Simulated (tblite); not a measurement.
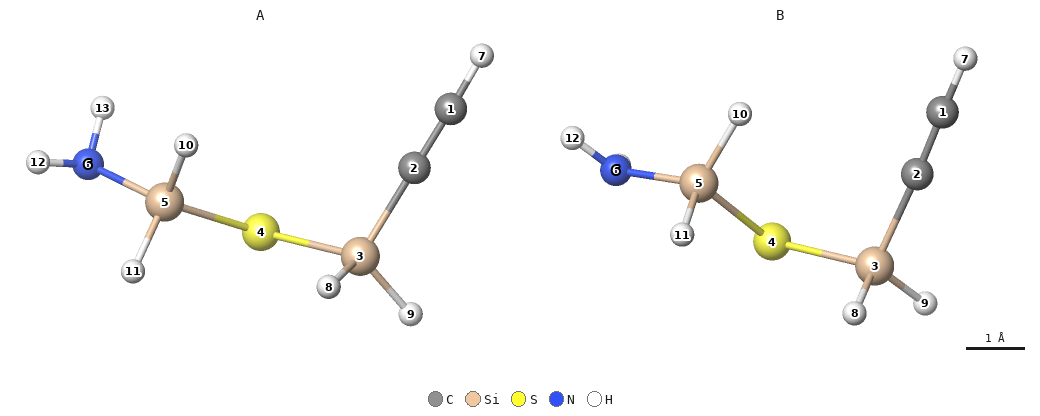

Two geometries of C2H7NSSi2, drawn at one scale. One is the start of a relaxation, the other its converged end. The picture is a ball-and-stick view, seen face on.

The calculation used GFN2-xTB geometry optimisation, gas phase in tblite 0.8.0. 

**Which of the two is the end point?**

Structure B is the relaxed one. H13 moves most after the best rigid fit: 1.09 Å. Largest moves by element: H 1.09 Å, C 0.57 Å, Si 0.43 Å, N 0.31 Å, S 0.23 Å. Among the contacts that change: Si5–N6 1.799 → 1.710 Å, N6–H12 1.047 → 1.005 Å, Si3–S4 2.185 → 2.147 Å, C2–Si3 1.812 → 1.848 Å. Among the angles between lasting bonds that change: Si5–N6–H12 107.4° → 120.4°, Si5–N6–H13 109.4° → 119.4°, N6–Si5–H10 110.0° → 117.4°. Among other motions, groups turn about Si3–S4 by about 30°. The energy falls by 36.4 kJ/mol in 120 geometry steps. The run took 0.87 s on 1 thread of Arm Neoverse V1, on a shared host.
